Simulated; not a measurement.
## TiCo₂: geometry relaxation (part 1 of 3)

TiCo₂ (P6mm, 3 atoms in the cell), computed with DFT PBE, scalar-relativistic, plane waves, PAW, spin-polarised.

The structure was made by a generator, so it may or may not be a known phase. Figures and captions count atoms from 1; the log counts them from 0 in places.

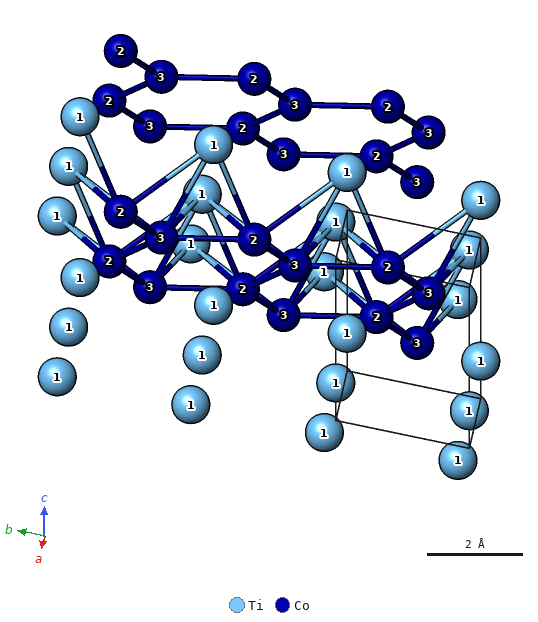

Fig. 1: The input geometry (ball-and-stick view of the cell of the calculation, repeated 2 × 3 × 2, seen at an oblique angle; atoms are numbered from 1 in the order of the input).

## Input
```yaml
crystal:
  lattice:
    - [3.42256181, 0.0, 0.0]
    - [-1.7112809, 2.96402547, 0.0]
    - [0.0, 0.0, 3.58873807]
  atoms:
    - { symbol: Ti, position: [0.0, 0.0, 0.23389708] }
    - { symbol: Co, position: [0.33333333, 0.66666667, 0.80359366], spin: 3.0 }
    - { symbol: Co, position: [0.66666667, 0.33333333, 0.80359366], spin: -3.0 }
basis:
  ecutwfc: 420
kpoints:
  mp_grid: { grid: [6, 6, 6] }
hamiltonian:
  xc: pbe
scf:
  occupations: { method: gaussian, width: 0.1 }
  lower_state_search: "off"
output:
  forces: true
  stress: true
  eigenvalues: true
  populations: true
magnetization:
  spin_polarized: true
relax:
  adjacent_minimum: "off"
  f_tol: 0.04
  max_steps: 70
  cell: { stress_tol: 0.4 }
```

Hardware: 4 threads of Intel Xeon (Sapphire Rapids), 32 GiB of memory available, shared host.

Run as:
```bash
dft run input.yaml --threads 4 --pin off --max-ram 8192MiB --backend cpu --events-out ev --progress --plain --runs-dir out
```

## Log
```
Engine: dft, x86_64-unknown-linux-gnu
Pseudopotentials: kind: paw
Pseudopotential: Ti, paw, valence charge 12, recommended cutoff 420 eV (normal), Ti.paw
Pseudopotential: Co, paw, valence charge 17, recommended cutoff 420 eV (normal), Co.paw
Functional definition: PBE
  parameter kappa = 0.804
  parameter beta = 0.06672455060314922
  exchange = pbe_x(kappa = kappa, mu = beta*pi^2/3)
  correlation = pbe_c(beta = beta)
Crystal: 3 atoms, lattice volume = 36.406 Å³
Basis set: ecut = 420 eV, 719 PW (Γ), exchange–correlation on 48×48×48 points (8 copies of the dense FFT grid, shifted against one another)
Bands: 32, of which v1, the nominal top of the filled ones, is band 23 counted from 1 (22 counted from 0)
Symmetry: 6 space group operations
Space group: P3m1 (ITA 156), of the structure as read, at distance tolerance 3.3e-5 Å
Magnetic group: BNS 183.188 (UNI 1418), of the structure as read, at distance tolerance 3.3e-5 Å
k-points: 34 of 216 (time reversal used)
Non-local potential: Ti, projectors of the file, l = 0: 3, l = 1: 2, l = 2: 3, l = 3: 1
Non-local potential: Co, projectors of the file, l = 0: 3, l = 1: 2, l = 2: 3, l = 3: 1
PAW form: soft (Blöchl's): semilocal exchange-correlation on the pseudo side does not see the compensation charge
PAW one-centre angular grid: Ti, 590 points (default); XC on 64 Gauss nodes
PAW one-centre angular grid: Co, 590 points (default); XC on 64 Gauss nodes
Initial density: superposition of atomic densities (chi_scale 0.1, normalization cell)
Starting moments: Σ|m| = 6 μB on 2 of 3 sites
Starting magnetic order: altermagnet, g-wave, bulk spin-momentum locking; spin-degenerate planes through Γ normal to [0 0 1], [1 -1 0], [1 2 0], [2 1 0] of the run's lattice
Initial wavefunctions: pseudopotential atomic-orbital guess
Functional: x = pbe(κ = 0.804, μ = 0.2195149727645171), c = pbe(β = 0.06672455060314922)
SCF iter   1: F=—  HF=-12750.929278 eV  |F-HF|=—  |Δ(HF+E_count)|=         —  Δρ=2.38e-1 (↑2.38e-1 ↓2.38e-1)  dr2=2.14e1  dr2_m=1.53e1  M=-0.000 μB ∫|m|=1.811 μB  β_m=0.30  ethr=3.10e-3  ⟨swp⟩=4.5  Hψ=7288  notcnv=0  defer=19
preconditioner: auto → Kerker (q_TF=auto, 2.837 Å⁻¹)  [metal: Δε(μ)=0.048 eV  Ē_g=14.024 eV  σ=0.100 eV  W_gap=0.26  n_scr=20 (ndim 8)  ℏωp=32.6 eV  f_vac=0.000  D(μ)=2.31/eV (n_scr^D=20)]
spin=Collinear: Kerker preconditioning applied to the charge; magnetization (m = ρ↑ − ρ↓) channel mixes plain (no charge-response kernel on spin).
SCF iter   2: F=—  HF=-12749.460989 eV  |F-HF|=—  |Δ(HF+E_count)|=    1.47e0  Δρ=1.77e-1 (↑1.77e-1 ↓1.77e-1)  dr2=4.93e0  dr2_m=8.33e0  M=0.000 μB ∫|m|=2.905 μB  β_m=0.30  ethr=3.10e-3  ⟨swp⟩=3.1  Hψ=4420  notcnv=0  defer=172
Mixer restart at iter 2: flushing history
spin-set hold released at iteration 2 (the charge has settled, or the pull on large starting moments outlasts its swing): the magnetisation degrees of freedom join the quasi-Newton model from the next iteration; the mixer history was flushed
SCF iter   3: F=—  HF=-12749.896758 eV  |F-HF|=—  |Δ(HF+E_count)|=   4.36e-1  Δρ=1.78e-1 (↑1.78e-1 ↓1.78e-1)  dr2=8.43e0  dr2_m=9.17e0  M=-0.000 μB ∫|m|=1.877 μB  β_m=0.55  ethr=3.10e-3  ⟨swp⟩=2.5  Hψ=3942  notcnv=0  defer=166
SCF iter   4: F=—  HF=-12751.198565 eV  |F-HF|=—  |Δ(HF+E_count)|=    1.30e0  Δρ=1.54e-1 (↑1.54e-1 ↓1.54e-1)  dr2=2.29e1  dr2_m=1.57e0  M=0.000 μB ∫|m|=2.217 μB  β_m=0.36  ethr=3.10e-3  ⟨swp⟩=3.1  Hψ=4199  notcnv=0  defer=168
SCF iter   5: F=—  HF=-12750.566548 eV  |F-HF|=—  |Δ(HF+E_count)|=   6.32e-1  Δρ=4.47e-2 (↑4.46e-2 ↓4.47e-2)  dr2=4.50e-1  dr2_m=5.96e-1  M=-0.000 μB ∫|m|=0.738 μB  β_m=0.45  ethr=3.10e-3  ⟨swp⟩=2.6  Hψ=3863  notcnv=0  defer=162
SCF iter   6: F=—  HF=-12750.605086 eV  |F-HF|=—  |Δ(HF+E_count)|=   3.85e-2  Δρ=9.85e-3 (↑9.85e-3 ↓9.58e-3)  dr2=2.61e-2  dr2_m=2.17e-2  M=-0.000 μB ∫|m|=0.174 μB  β_m=0.73  ethr=9.79e-4  ⟨swp⟩=2.2  Hψ=3268  notcnv=0  defer=162
SCF iter   7: F=—  HF=-12750.627222 eV  |F-HF|=—  |Δ(HF+E_count)|=   2.21e-2  Δρ=1.41e-2 (↑1.41e-2 ↓1.25e-2)  dr2=2.49e-1  dr2_m=8.13e-3  M=0.000 μB ∫|m|=0.094 μB  β_m=0.73  ethr=5.68e-5  ⟨swp⟩=2.1  Hψ=3727  notcnv=0  defer=162
SCF iter   8: F=—  HF=-12750.622524 eV  |F-HF|=—  |Δ(HF+E_count)|=   4.70e-3  Δρ=1.44e-2 (↑7.31e-3 ↓1.44e-2)  dr2=1.21e-1  dr2_m=4.38e-3  M=-0.001 μB ∫|m|=0.067 μB  β_m=0.45  ethr=5.68e-5  ⟨swp⟩=2.0  Hψ=3204  notcnv=0  defer=162
SCF iter   9: F=—  HF=-12750.615916 eV  |F-HF|=—  |Δ(HF+E_count)|=   6.61e-3  Δρ=3.72e-3 (↑3.72e-3 ↓3.52e-3)  dr2=6.75e-3  dr2_m=2.39e-3  M=0.000 μB ∫|m|=0.047 μB  β_m=0.73  ethr=5.68e-5  ⟨swp⟩=2.1  Hψ=2935  notcnv=0  defer=162
SCF iter  10: F=—  HF=-12750.616460 eV  |F-HF|=—  |Δ(HF+E_count)|=   5.44e-4  Δρ=1.65e-3 (↑1.65e-3 ↓1.63e-3)  dr2=3.53e-3  dr2_m=1.80e-4  M=0.000 μB ∫|m|=0.018 μB  β_m=0.86  ethr=1.47e-5  ⟨swp⟩=2.2  Hψ=2591  notcnv=0  defer=162
SCF iter  11: F=—  HF=-12750.616331 eV  |F-HF|=—  |Δ(HF+E_count)|=   1.29e-4  Δρ=5.42e-4 (↑3.47e-4 ↓5.42e-4)  dr2=2.28e-5  dr2_m=6.10e-5  M=0.000 μB ∫|m|=0.010 μB  β_m=0.93  ethr=7.68e-6  ⟨swp⟩=1.0  Hψ=2046  notcnv=0  defer=162
SCF iter  12: F=—  HF=-12750.616235 eV  |F-HF|=—  |Δ(HF+E_count)|=   9.53e-5  Δρ=1.09e-4 (↑1.09e-4 ↓1.04e-4)  dr2=1.34e-5  dr2_m=5.45e-8  M=0.000 μB ∫|m|=0.000 μB  β_m=0.85  ethr=4.95e-8  ⟨swp⟩=2.0  Hψ=2862  notcnv=0  defer=162
SCF iter  13: F=—  HF=-12750.616234 eV  |F-HF|=—  |Δ(HF+E_count)|=   1.03e-6  Δρ=2.25e-5 (↑2.25e-5 ↓2.02e-5)  dr2=6.35e-7  dr2_m=6.08e-8  M=0.000 μB ∫|m|=0.000 μB  β_m=0.86  ethr=2.92e-8  ⟨swp⟩=2.7  Hψ=2773  notcnv=0  defer=162
SCF iter  14: F=—  HF=-12750.616234 eV  |F-HF|=—  |Δ(HF+E_count)|=   9.31e-8  Δρ=9.86e-6 (↑9.61e-6 ↓9.86e-6)  dr2=1.14e-7  dr2_m=1.17e-9  M=0.000 μB ∫|m|=0.000 μB  β_m=0.91  ethr=1.38e-9  ⟨swp⟩=2.0  Hψ=2753  notcnv=0  defer=162
SCF iter  15: F=—  HF=-12750.616234 eV  |F-HF|=—  |Δ(HF+E_count)|=   5.47e-9  Δρ=1.28e-5 (↑1.21e-5 ↓1.28e-5)  dr2=2.35e-7  dr2_m=2.02e-10  M=0.000 μB ∫|m|=0.000 μB  β_m=0.91  ethr=2.17e-10  ⟨swp⟩=9.1  Hψ=7743  notcnv=0
iter 16 did not close the SCF: its close was put off for a magnetic moment that had not settled (scf_convergence_deferred on its scf_iter line)
SCF iter  16: F=-12750.616234 eV  HF=-12750.616234 eV  |F-HF|=1.81e-9  |Δ(HF+E_count)|=   1.23e-8  Δρ=1.46e-6 (↑1.40e-6 ↓1.46e-6)  dr2=2.25e-9  dr2_m=9.75e-11  M=0.000 μB ∫|m|=0.000 μB  β_m=0.95  ethr=2.17e-10  ⟨swp⟩=2.0  Hψ=6023  notcnv=0
iter 17 did not close the SCF: its close was put off for a magnetic moment that had not settled (scf_convergence_deferred on its scf_iter line)
SCF iter  17: F=-12750.616234 eV  HF=-12750.616234 eV  |F-HF|=8.14e-9  |Δ(HF+E_count)|=  2.64e-10  Δρ=2.94e-6 (↑2.17e-6 ↓2.94e-6)  dr2=8.57e-9  dr2_m=7.91e-11  M=0.000 μB ∫|m|=0.000 μB  β_m=0.95  ethr=4.90e-12  ⟨swp⟩=1.3  Hψ=5344  notcnv=0
iter 18 did not close the SCF: its close was put off for a magnetic moment that had not settled (scf_convergence_deferred on its scf_iter line)
SCF iter  18: F=-12750.616234 eV  HF=-12750.616234 eV  |F-HF|=1.24e-9  |Δ(HF+E_count)|=  3.80e-10  Δρ=1.38e-6 (↑1.38e-6 ↓1.04e-6)  dr2=1.32e-9  dr2_m=8.43e-11  M=0.000 μB ∫|m|=0.000 μB  β_m=0.97  ethr=4.90e-12  ⟨swp⟩=1.5  Hψ=5085  notcnv=0
iter 19 did not close the SCF: its close was put off for a magnetic moment that had not settled (scf_convergence_deferred on its scf_iter line)
SCF iter  19: F=-12750.616234 eV  HF=-12750.616234 eV  |F-HF|=1.69e-9  |Δ(HF+E_count)|=  7.46e-11  Δρ=1.47e-6 (↑1.47e-6 ↓1.33e-6)  dr2=1.77e-9  dr2_m=9.42e-11  M=0.000 μB ∫|m|=0.000 μB  β_m=0.99  ethr=2.87e-12  ⟨swp⟩=1.1  Hψ=4959  notcnv=0
iter 20 did not close the SCF: its close was put off for a magnetic moment that had not settled (scf_convergence_deferred on its scf_iter line)
SCF iter  20: F=-12750.616234 eV  HF=-12750.616234 eV  |F-HF|=2.26e-10  |Δ(HF+E_count)|=  1.16e-10  Δρ=9.94e-7 (↑7.97e-7 ↓9.94e-7)  dr2=2.51e-10  dr2_m=1.42e-10  M=0.000 μB ∫|m|=0.000 μB  β_m=0.95  ethr=2.87e-12  ⟨swp⟩=1.0  Hψ=4990  notcnv=0
iter 21 did not close the SCF: its close was put off for a magnetic moment that had not settled (scf_convergence_deferred on its scf_iter line)
SCF iter  21: F=-12750.616234 eV  HF=-12750.616234 eV  |F-HF|=3.03e-9  |Δ(HF+E_count)|=  1.67e-10  Δρ=2.16e-6 (↑1.15e-6 ↓2.16e-6)  dr2=3.14e-9  dr2_m=1.50e-10  M=0.000 μB ∫|m|=0.000 μB  β_m=0.98  ethr=1.00e-12  ⟨swp⟩=1.0  Hψ=5177  notcnv=0  recentre
iter 22 did not close the SCF: its close was put off for a magnetic moment that had not settled (scf_convergence_deferred on its scf_iter line)
SCF iter  22: F=-12750.616234 eV  HF=-12750.616234 eV  |F-HF|=5.09e-11  |Δ(HF+E_count)|=  1.15e-10  Δρ=8.50e-7 (↑6.24e-7 ↓8.50e-7)  dr2=7.62e-11  dr2_m=1.65e-10  M=0.000 μB ∫|m|=0.000 μB  β_m=0.99  ethr=1.00e-12  ⟨swp⟩=1.0  Hψ=5060  notcnv=0
SCF iter  23: F=-12750.616234 eV  HF=-12750.616234 eV  |F-HF|=1.82e-11  |Δ(HF+E_count)|=  4.71e-10  Δρ=4.98e-7 (↑2.63e-7 ↓4.98e-7)  dr2=2.90e-11  dr2_m=4.58e-11  M=0.000 μB ∫|m|=0.000 μB  ethr=1.00e-12  ⟨swp⟩=1.0  Hψ=5925  notcnv=0
WARN: the starting moments were not kept: the SCF closed with an absolute magnetisation of 2.0e-4 μB, where they sum to 6 μB in size (2 sites). That is at most 0.1 of that sum. Measured as dr2_m measures the in/out step, that magnetisation stands 3.5e-8 eV from none, at or under the dr2_threshold of 1.0e-7 eV: it is no larger than a step whose dr2_m would equal this threshold. The system may hold no moment; this SCF shows only that its start led to no more than that. To try another start: raise the starting moments (crystal.atoms[].spin, magnetization.per_species, magnetization.initial_magnetization, or on a non-collinear deck that types none of these the spinor_matrix: blocks that start its atoms; where the total moment is fixed, keep their sum and leave initial_magnetization as it is; typed ones take the place of any that the run laid by itself, positive ones on a crystal's lanthanoids without a Hubbard term where scf.initial_density.shell_occupations: [] is typed) or, if the notice of its spin-set hold's release reads "site moments contracting" or "site moments show no strong build", lengthen the hold (scf.mixing.spin_hold: { on: { confirm: 4 } }). Each may lead to a state that holds a moment. A second SCF, from the converged charge density, with the starting moments and any scf.initial_density.shell_occupations laid on it anew, would have followed, and was not run: the deck does not ask for one (magnetization.retry_lost_moments is false, the default). To let it run, set magnetization.retry_lost_moments: true and run the deck again, where that key's refused combinations let it; where memory then withholds it, that run's warning says so.
SCF 1 converged in 23 iterations: F = -12750.616234 eV  dr2 = 2.90e-11
  greatest PAW one-centre occupation: 1.000 electrons in one spin orbital (limit 2), on the Co atom at site 1 (counted from 0), in its partial waves of l = 1
relax step   1: F+E_penalty+E_count = -12750.61623413 eV  Δ(F+E_penalty+E_count) = +0.000e0 eV  max|allowed force component| = 1.927e0 eV/Å  Δτ_max = 0.0000 Å  P = +37.641 GPa  Ω = 36.406 Å³  (23 SCF iters, dr2 threshold 1.00e-7 eV, accepted)
Crystal: 3 atoms, lattice volume = 39.077 Å³
Basis set: ecut = 420 eV, 761 PW (Γ), exchange–correlation on 48×48×48 points (8 copies of the dense FFT grid, shifted against one another)
Initial density: handed on by an earlier stage of this run
Starting moments: Σ|m| = 6 μB on 2 of 3 sites; this step starts from the density that it was given
Initial wavefunctions: those handed on with the density
iter 1 solved again at ethr=4.46e-4 eV; its pass at ethr=3.10e-3 eV (dr2=2.05e-1 eV) is discarded
```

Run time: the PBE cell relaxation behind this (3 atoms in its input) needed 46 s (wall time) on 4 threads of Intel Xeon Platinum 8488C (Sapphire Rapids). The machine was shared, and the program was a development build.
